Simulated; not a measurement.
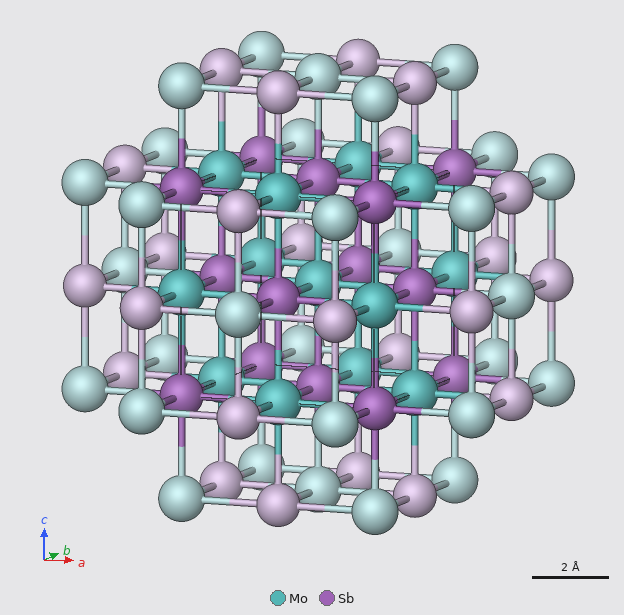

The figure gives a ball-and-stick picture of the atoms, viewed slightly off an axis. The parallelepiped is the conventional unit cell. Bonded atoms from the next cells complete the picture, in fainter colours.

SbMo, rock salt (NaCl type), space group Fm-3m (No. 225), a = 5.520 Å, b = 5.520 Å, c = 5.520 Å, α = 90.00°, β = 90.00°, γ = 90.00°. The cell started as a structure type filled with these elements by a generator (whether the compound takes this form wasn't checked). The cell was then set to another volume. It went into a calculation with the program.

This one geometry was computed with an electronic-structure code (DFT, plane waves, PAW) at five levels of theory: PBE, PBE with spin-orbit coupling, LDA, r2SCAN and PBEsol.

Which level gives the highest pressure at this volume, and what does that say about its equilibrium volume?

Answer. Highest: PBE (0.0 GPa) and PBE with spin-orbit coupling (0.1 GPa), which points to the largest equilibrium volume. Lowest, with the smallest volume: LDA (-7.5 GPa). Levels within 0.5 GPa of each other can't be told apart.

How does the band gap change with the level of theory?

Answer. All levels give a metal.

Collect the results in a table.

Answer.
| level | cutoff (eV) | k-mesh of the run's cell | gap (eV) | pressure (GPa) |
| --- | --- | --- | --- | --- |
| PBE | 420 | 10×10×10 | metal | 0.0 |
| PBE with spin-orbit coupling | 420 | 10×10×10 | metal | 0.1 |
| LDA | 420 | 10×10×10 | metal | -7.5 |
| r2SCAN | 500 | 10×10×10 | metal | -1.6 |
| PBEsol | 420 | 10×10×10 | metal | -4.9 |

Gaps are taken on the k-mesh, the band path or extra points of each run.

Wall time of the runs with 2 atoms in the input: PBE single point, 1.1 s; LDA single point, 1.5 s; PBEsol single point, 1.5 s; r2SCAN single point, 3.4 s; PBE single point with spin-orbit coupling, 10 s. They ran on 2 threads of Arm Neoverse V1. Launch command: `dft run input.yaml --threads 2 --pin off --max-ram 2662MiB --backend cpu --events-out ev --progress --plain --runs-dir out`. The times give a sense of scale, and aren't a controlled comparison. The hosts were shared with other jobs. The program was a development build.
